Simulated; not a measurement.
# C₄H₇ClGeO: what the fields show

Input

```
crystal:
  periodic: [false, false, false]
  atoms:
    - {symbol: C, position_ang: [1.329360, 0.541653, -1.470062]}
    - {symbol: C, position_ang: [1.580117, -0.033014, -0.078309]}
    - {symbol: C, position_ang: [0.971560, 0.771776, 1.019593]}
    - {symbol: C, position_ang: [1.396059, 1.194268, 2.235286]}
    - {symbol: Cl, position_ang: [-0.450234, 0.619596, -1.857545]}
    - {symbol: Ge, position_ang: [-0.704881, 1.662061, 1.419780]}
    - {symbol: O, position_ang: [0.456694, 1.907863, 2.912207]}
    - {symbol: H, position_ang: [1.703585, 1.570309, -1.560408]}
    - {symbol: H, position_ang: [1.777186, -0.080853, -2.255963]}
    - {symbol: H, position_ang: [1.207214, -1.074301, -0.066339]}
    - {symbol: H, position_ang: [2.676681, -0.095185, 0.055775]}
    - {symbol: H, position_ang: [2.363641, 1.044921, 2.736290]}
    - {symbol: H, position_ang: [-1.062235, 3.034144, 0.820252]}
    - {symbol: H, position_ang: [-1.962715, 0.876995, 1.838750]}
basis:
  gaussian:
    orbitals: def2-SVPD
magnetization:
  spin_polarized: false
output: {forces: true, orbitals: {seedname: orbitals}}
hamiltonian:
  xc: {name: PBE0}
```

Run with:

```sh
dft run input.yaml --threads 4 --pin off --max-ram 7830MiB --events-out events.jsonl --progress --plain --runs-dir runs
```

Geometry: B3LYP/def2-SVP.

Theory: isolated molecule in a Gaussian basis; Kohn-Sham density functional theory, functional PBE0.

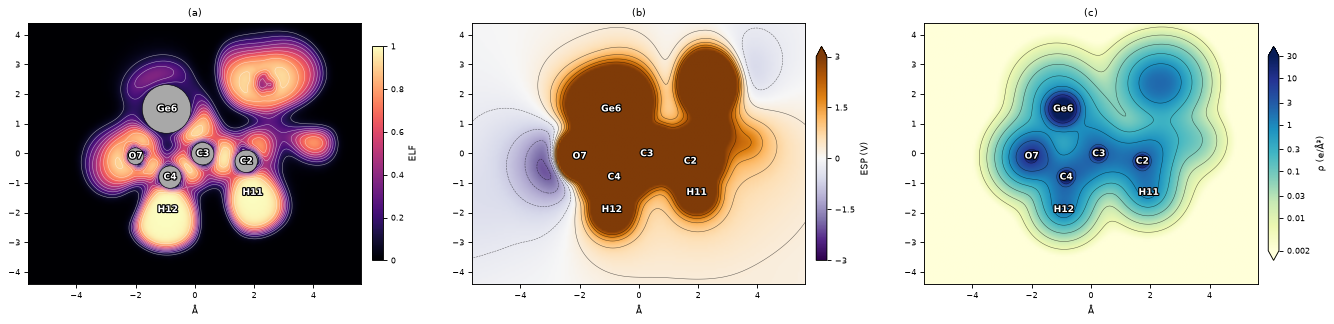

Figure 1. (a) electron localisation function; (b) electrostatic potential; (c) total electron density on the plane of atoms Ge6, C4 and O7. Grey discs cover the atomic cores in the ELF map.

> Interpret the plot.

Atoms in the plane: C, Ge, O and H. C–C (1.36 Å): the density is about 2.2 e/Å³ at the midpoint; the ELF peaks at about 0.90 between the atoms; localised, covalent bonding. C–O (1.36 Å): ρ at the midpoint is about 2.4 e/Å³, with its minimum of 2 e/Å³ about 0.5 Å from C; the ELF peaks at about 0.90 between the atoms: a polar covalent bond. Ge–O (1.91 Å): ρ is about 0.75 e/Å³ halfway; the ELF peaks at about 0.85 in the valence shell of O, 0.6 Å from its nucleus, and is about 0.35 at the midpoint. C–Ge (1.94 Å): ρ at the midpoint is about 0.86 e/Å³; the ELF peaks at about 0.85 in the valence shell of C, 0.7 Å from its nucleus, and is about 0.65 at the midpoint. C–H (1.11 Å): the density is about 1.9 e/Å³ at the midpoint; the ELF climbs to about 1 towards the hydrogen, as it does in any bond to H; an ordinary covalent bond to hydrogen. The ELF also peaks beside O7 and Cl5, away from the bonds: lone-pair regions. In this plane, outside the dense part of the molecule, the potential is most negative (−2.0 V) near O7.

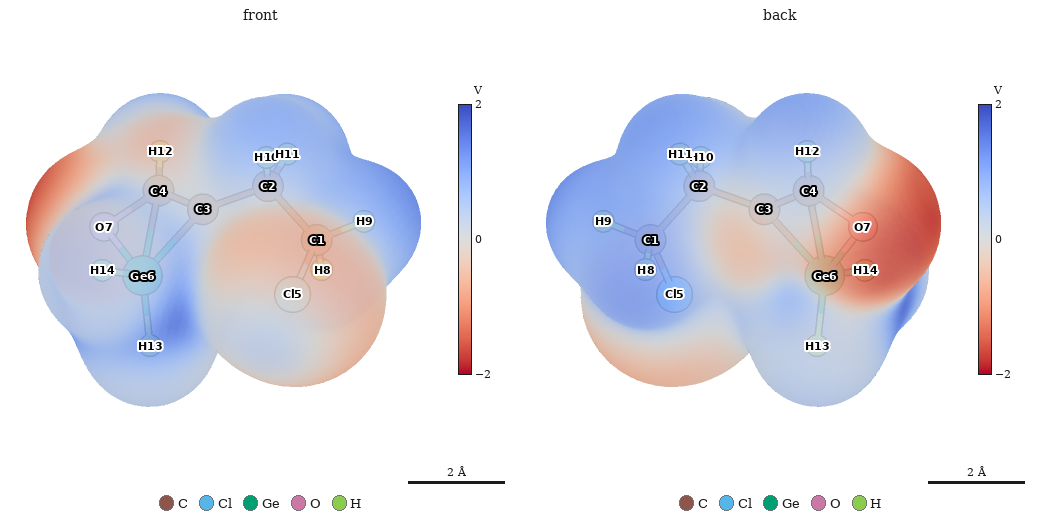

Figure 2. The molecular electrostatic potential painted on the density surface at 0.002 e/bohr³, seen from the front and from behind; red is negative and blue positive.

> Which sites attract a positive test charge, and which a negative one?

A positive charge is drawn to the negative regions and a negative charge to the positive ones. The most negative region (about −1.7 V) lies over O7, the most positive (about +1.4 V) over Ge6. Cl5 shows a σ-hole: about +0.3 V at the tip opposite its bond, against about −0.3 V on its flanks. O7 is a likely acceptor of a hydrogen bond.

> How polar is the molecule by this calculation?

Its dipole moment is 2.17 D.

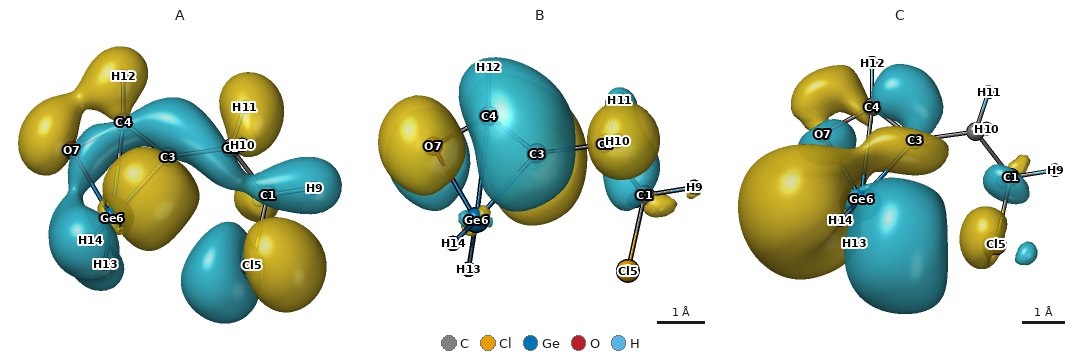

Figure 3. Three frontier orbitals at ±0.06 Å⁻³ᐟ² (yellow and cyan are the two phases), in no order.

> Which picture is the HOMO−1, the HOMO and the LUMO?

A is the HOMO−1 (−8.41 eV). By Hirshfeld shares it lies mainly on Cl5 (about 25 %), C3 (about 20 %), Ge6 (about 15 %), O7 (about 10 %) and C2 (about 5 %). B is the HOMO (−6.40 eV). By Hirshfeld shares it lies mainly on C3 (about 35 %), O7 (about 30 %) and C4 (about 20 %). C is the LUMO (−0.49 eV). By Hirshfeld shares it lies mainly on Ge6 (about 55 %), O7 (about 10 %), Cl5 (about 10 %), H14 (about 5 %) and H13 (about 5 %).

> What is the HOMO–LUMO gap?

5.91 eV between the orbital energies.

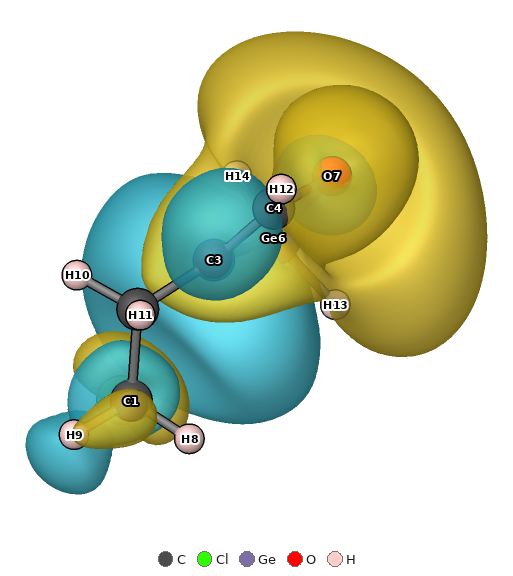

Figure 4. The LUMO at ±0.04 Å⁻³ᐟ² (yellow and cyan are the two phases), seen at an oblique angle.

> Describe this orbital and give its energy.

By Hirshfeld shares it lies mainly on Ge6 (about 55 %), O7 (about 10 %), Cl5 (about 10 %), H14 (about 5 %) and H13 (about 5 %). Its energy is −0.49 eV.

The run behind this (14 atoms in its input) needed 8.4 s (wall time) on 4 threads of Arm Neoverse V1. The host was shared, and the program was a development build.
